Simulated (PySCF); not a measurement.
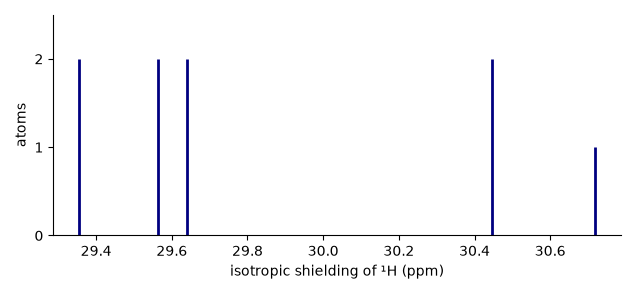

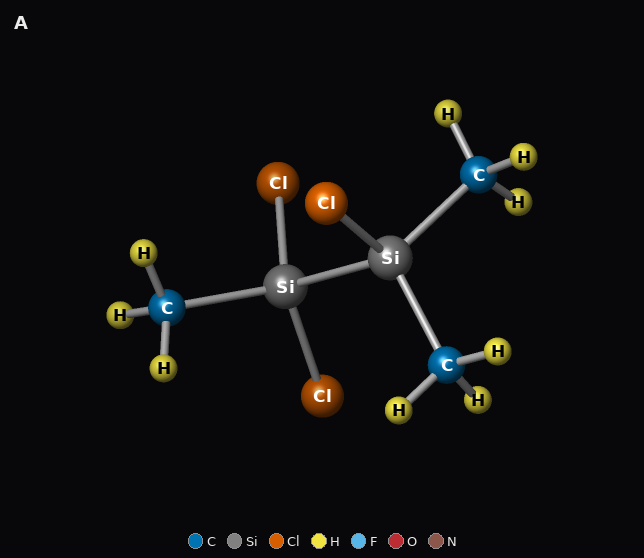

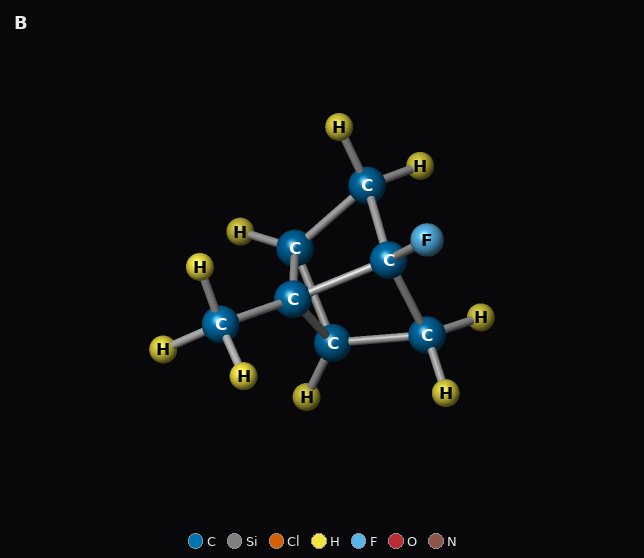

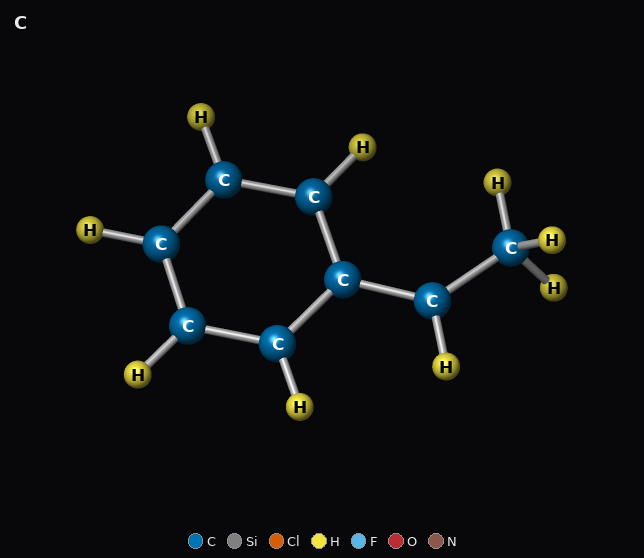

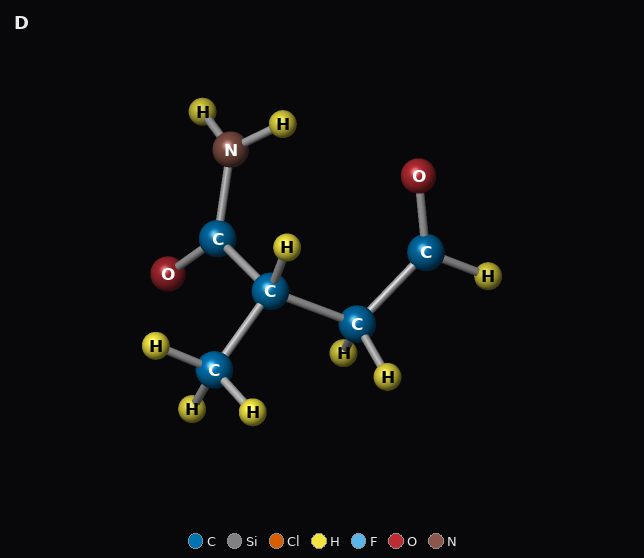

The sticks are computed shieldings of one of the molecules, for one fixed geometry (GFN2-xTB) with near-equal lines merged to their mean. Low shielding means a high chemical shift. Method: GIAO PBE0/pcSseg-1 NMR shielding, non-relativistic, gas phase (PySCF 2.14.0).

> Match the spectrum to a structure.

B, `C[C@]12[C@@H]3C[C@@]1(F)C[C@@H]32`. Its 9 H atoms give lines at 29.35 (2 atoms), 29.56 (2 atoms), 29.64 (2 atoms), 30.45 (2 atoms), 30.72 ppm.

The geometry is semi-empirical. Around Si such bond lengths and angles can be off by a tenth of an ångström or more and by several degrees, and values that hang on the shape move with them.

Time and hardware: 4 timed runs behind this (PBE0/pcSseg-1 NMR shielding; inputs of 17 atoms) needed 20 to 43 s of wall time each, on one thread (processor not recorded).
